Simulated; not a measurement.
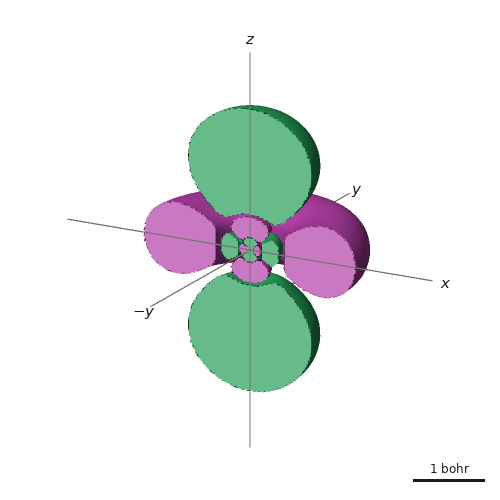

**Figure 1.** One occupied orbital of up spin is shown. The surface of constant |ψ| that holds about 85 % of the electron is drawn, green where ψ is positive and pink where it is negative, with the half in front of the xz plane cut away and the cut face painted. The radial function comes from the spherical calculation and is multiplied by a real spherical harmonic; the overall sign is chosen so that the largest lobe of P(r) is positive; at the scalar-relativistic level it is the large component. It is 5d(z²) of up spin. It has two nodal cones about z and 2 radial nodes, at r = 0.180 and 0.511 bohr. The outermost maximum of P² lies at 1.03 bohr, ⟨r⟩ = 1.24 bohr, 90 % of the charge lies within 1.87 bohr, and the eigenvalue is −23.7 eV, with 5 electrons in the shell for this spin.

## Atomic calculation, with input and output: Bi (charge -0.5)

System: Bi with charge -0.5 in the configuration [Xe] 4f14 5d10 6s2 6p3.5 (6p: 2.5 up, 1 down).
Method: scalar-relativistic Kohn-Sham, PBE, spin-polarised, spherical densities, finite nucleus (the in-house radial solver).

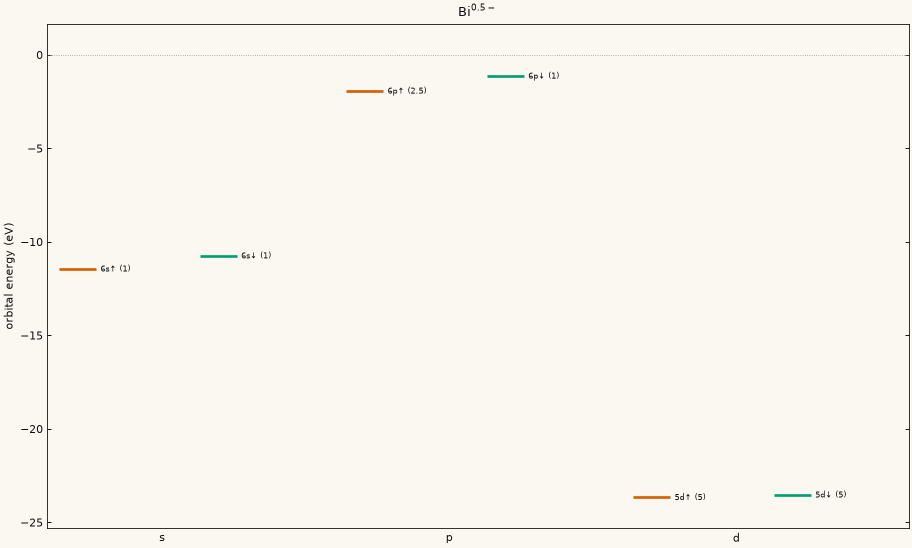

**Figure 2.** The outer levels are drawn (occupations in brackets, up spins at the left of each column and down spins at the right). The highest occupied level is 6p down at −1.14 eV. The highest 4 occupied levels, from the top down, are 6p down (−1.14 eV), 6p up (−1.94 eV), 6s down (−10.7 eV), 6s up (−11.5 eV). The largest exchange splitting (down less up) among the shells drawn in both spins is that of 6p, 0.800 eV.

Input and output of the run follow.

**The input**
```
Z 83
configuration [Hg] 6p2.5 6p1
relativity scalar-relativistic
functional pbe,pbe
spin polarised
nucleus finite rms 5.5211 fm
c 137.035999084
```

Energies in input and log are in hartree, lengths in bohr (the nuclear radius in fm).

**The program's output**
```
1s      1   1.0000       -3329.99306383
2s      1   1.0000        -598.26004372
2p      1   3.0000        -511.96772676
3s      1   1.0000        -144.32074249
3p      1   3.0000        -119.65214551
3d      1   5.0000         -94.81726415
4s      1   1.0000         -33.02548211
4p      1   3.0000         -24.93862959
4d      1   5.0000         -15.67749480
4f      1   7.0000          -5.48051862
5s      1   1.0000          -5.66620901
5p      1   3.0000          -3.39566210
5d      1   5.0000          -0.86989410
6s      1   1.0000          -0.42083183
6p      1   2.5000          -0.07130730
1s      2   1.0000       -3329.99247208
2s      2   1.0000        -598.25987121
2p      2   3.0000        -511.96734591
3s      2   1.0000        -144.32041728
3p      2   3.0000        -119.65177195
3d      2   5.0000         -94.81693846
4s      2   1.0000         -33.02493267
4p      2   3.0000         -24.93803822
4d      2   5.0000         -15.67682184
4f      2   7.0000          -5.47973947
5s      2   1.0000          -5.66460255
5p      2   3.0000          -3.39411196
5d      2   5.0000          -0.86493016
6s      2   1.0000          -0.39502404
6p      2   1.0000          -0.04190164
Etot -21524.336881882937
Ekin 24395.209831688102
Encl -53797.63616154289
Eh 8272.656261370681
Exc -394.5668133988303
err 7.196447909029129e-09
it 15
```

**Orbitals**

| orbital | occupation | energy (eV) | ⟨r⟩ (bohr) | outer maximum (bohr) |
| --- | --- | --- | --- | --- |
| 1s up | 1 | −90613.7 | 0.01580 | 0.00966 |
| 1s down | 1 | −90613.7 | 0.01580 | 0.00966 |
| 2s up | 1 | −16279.5 | 0.06649 | 0.0562 |
| 2s down | 1 | −16279.5 | 0.06649 | 0.0562 |
| 2p up | 3 | −13931.4 | 0.06054 | 0.0469 |
| 2p down | 3 | −13931.3 | 0.06054 | 0.0469 |
| 3s up | 1 | −3927.2 | 0.1716 | 0.158 |
| 3s down | 1 | −3927.2 | 0.1716 | 0.158 |
| 3p up | 3 | −3255.9 | 0.1737 | 0.159 |
| 3p down | 3 | −3255.9 | 0.1737 | 0.159 |
| 3d up | 5 | −2580.1 | 0.1575 | 0.129 |
| 3d down | 5 | −2580.1 | 0.1575 | 0.129 |
| 4s up | 1 | −898.669 | 0.3771 | 0.356 |
| 4s down | 1 | −898.654 | 0.3771 | 0.356 |
| 4p up | 3 | −678.615 | 0.4026 | 0.376 |
| 4p down | 3 | −678.599 | 0.4026 | 0.376 |
| 4d up | 5 | −426.606 | 0.4225 | 0.381 |
| 4d down | 5 | −426.588 | 0.4225 | 0.381 |
| 5s up | 1 | −154.185 | 0.8311 | 0.771 |
| 5s down | 1 | −154.142 | 0.8312 | 0.771 |
| 4f up | 7 | −149.133 | 0.4410 | 0.342 |
| 4f down | 7 | −149.111 | 0.4410 | 0.342 |
| 5p up | 3 | −92.401 | 0.9482 | 0.860 |
| 5p down | 3 | −92.358 | 0.9480 | 0.860 |
| 5d up | 5 | −23.671 | 1.238 | 1.03 |
| 5d down | 5 | −23.536 | 1.233 | 1.03 |
| 6s up | 1 | −11.451 | 2.201 | 1.88 |
| 6s down | 1 | −10.749 | 2.186 | 1.87 |
| 6p up | 2.5 | −1.940 | 3.211 | 2.51 |
| 6p down | 1 | −1.140 | 3.316 | 2.50 |

**Slater integrals of the outer shells (hartree)**

```
 integral   value
F0(6p,6p)  0.2832
F2(6p,6p)  0.1474
F0(6p,6s)  0.3285
G1(6p,6s)  0.1869
F0(6p,5d)  0.3616
F2(6p,5d)  0.0997
G1(6p,5d)  0.0367
G3(6p,5d)  0.0305
```

**Results in brief**

- outcome: converged
- total energy: −21524.3369 hartree
- kinetic energy: 24395.2098 hartree
- electron–nucleus energy: −53797.6362 hartree
- Hartree energy: 8272.6563 hartree
- exchange–correlation energy: −394.566813 hartree
- radius at density 0.001 e/bohr³: 5.01 bohr
- SCF iterations: 15
- hardware: 1 CPU thread, shared host

Timing: the run behind this took 0.32 s of wall time on one thread (processor not recorded).
